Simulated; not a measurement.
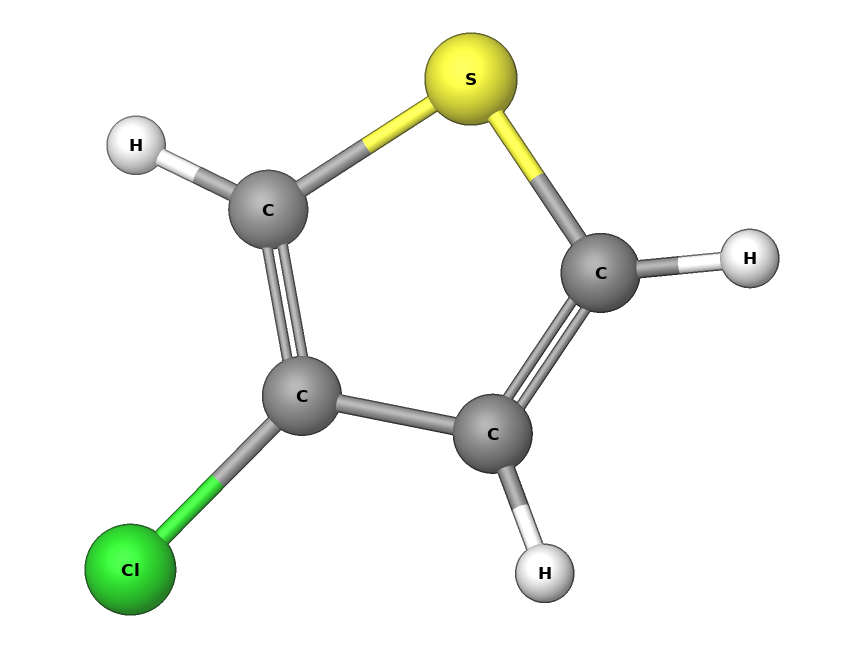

The picture shows a molecular structure as a ball-and-stick model.

Question: Count the atoms of each element.

Answer: C₄H₃ClS, 9 atoms: 4 carbon, 3 hydrogen, 1 chlorine and 1 sulfur.

Question: Count the bonded pairs by element.

Answer: 3 C–C, 3 C–H, 2 C–S, 1 C–Cl.

The parts below concern this one geometry. Atoms keep their numbers from picture to picture. Computed geometry: PBE0-D4/def2-TZVP optimisation.

Symmetry

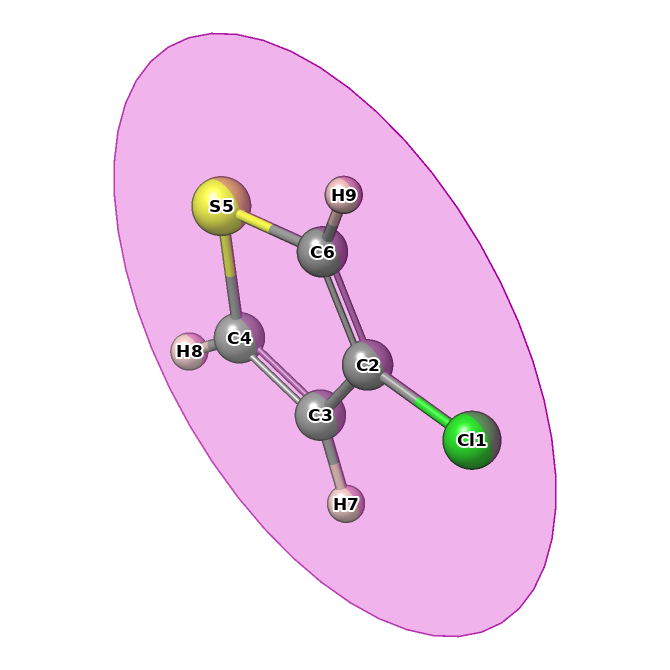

A disc through the centre of mass is drawn in. Distant atoms are faded towards the background colour.

Question: Is the plane of the disc a mirror plane of the structure?

Answer: Yes. The reflection leaves Cl1, C2, C3, C4, S5, C6, H7, H8, H9 in place. The point group is Cs.

Electronic properties

Method: RKS B3LYP-D4/def2-TZVPP.

Computed properties:

- dipole moment: 1.27 D
- HOMO energy (Kohn–Sham orbital): −6.71 eV
- LUMO energy (Kohn–Sham orbital): −0.89 eV
- HOMO–LUMO gap: 5.82 eV
- dispersion correction: −46.6 kJ/mol

Vibrations

Harmonic vibrations computed with RKS PBE0-D4/def2-TZVP at a stationary point of the same level.

Question: How many vibrational modes are there, and where do they lie?

Answer: 21 modes: 215, 287, 437, 473, 618, 649, 688, 794, 849, 891, 898, 915, 1096, 1127, 1228, 1409, 1456, 1566, 3244, 3271, 3280 cm⁻¹.

Charges

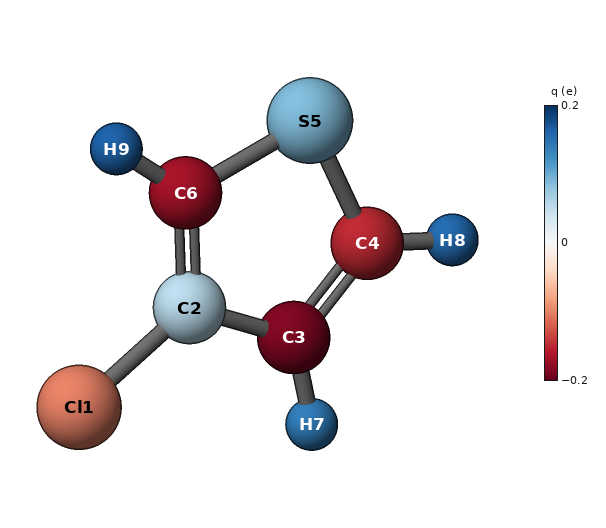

Atoms are coloured by their Mulliken charges. Method: RKS PBE0-D4/def2-TZVP.

List the Mulliken charges.

```json
{"atom": "Cl1", "value (e)": "−0.10"}
{"atom": "C2", "value (e)": "0.06"}
{"atom": "C3", "value (e)": "−0.19"}
{"atom": "C4", "value (e)": "−0.15"}
{"atom": "S5", "value (e)": "0.09"}
{"atom": "C6", "value (e)": "−0.17"}
{"atom": "H7", "value (e)": "0.14"}
{"atom": "H8", "value (e)": "0.16"}
{"atom": "H9", "value (e)": "0.16"}
```

Mulliken values depend strongly on the basis set and can even reverse the polarity of a bond.

Wall time of the runs with 9 atoms in the input: B3LYP-D4/def2-TZVPP single point, 3.8 s; PBE0-D4/def2-TZVP relaxation, 16 s; PBE0-D4/def2-TZVP vibrational analysis, 1.8 min. They ran on 4 threads of Intel Xeon Platinum 8581C. Launch command: `dft run in.yaml --threads 4 --pin off --events-out ev --progress --plain --max-ram 10444MiB`. Each time covers all that its run computed. The hosts were shared, and the program was a development build.
